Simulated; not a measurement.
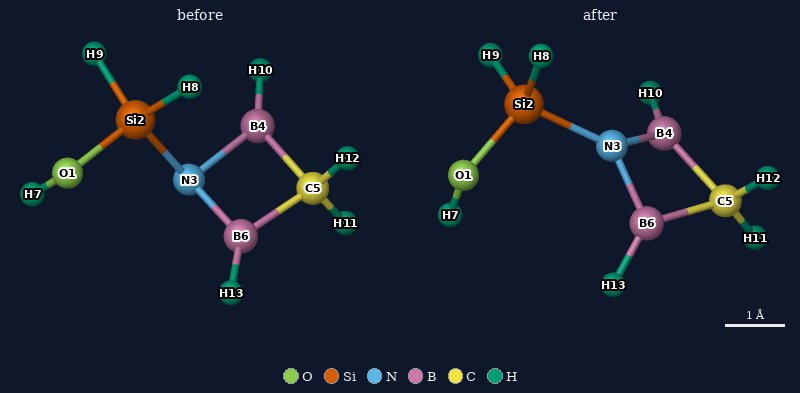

The structure of CH7B2NOSi (coarse preliminary run) before (left) and after (right) a relaxation, at one scale.

Style: ball-and-stick. Shown at a tilt.

The start comes from a force field.

Computed with RKS PBE-D4/def2-SVP. Set-up: force threshold 0.03 eV/Å; at most 200 steps.

What changed between the two?

Answer. The energy falls by 2.442 eV in 15 accepted moves (17 points after the start). Largest force component: 6.5 eV/Å at the start, 0.022 eV/Å at the end. The line search rejected the trial steps at points 8, 10 of the run, counted from 0. The atom that moves furthest after the best rigid fit is H8 (1.07 Å). By element the largest moves are H 1.07 Å, N 1.01 Å, Si 0.37 Å, C 0.37 Å, B 0.30 Å, O 0.09 Å. Among the contacts that change: B4–B6 2.355 → 1.903 Å, N3–B4 1.621 → 1.453 Å, B4–H10 1.132 → 1.217 Å, O1–H7 1.031 → 0.973 Å. Among the angles between lasting bonds that change: Si2–N3–B4 107.9° → 137.2°, Si2–N3–B6 110.2° → 136.1°, B4–C5–B6 94.2° → 73.7°. Among other motions, torsion angles change about C5–B6 by about 35°. The run took 31 s on 4 threads of Arm Neoverse V1 (shared host).
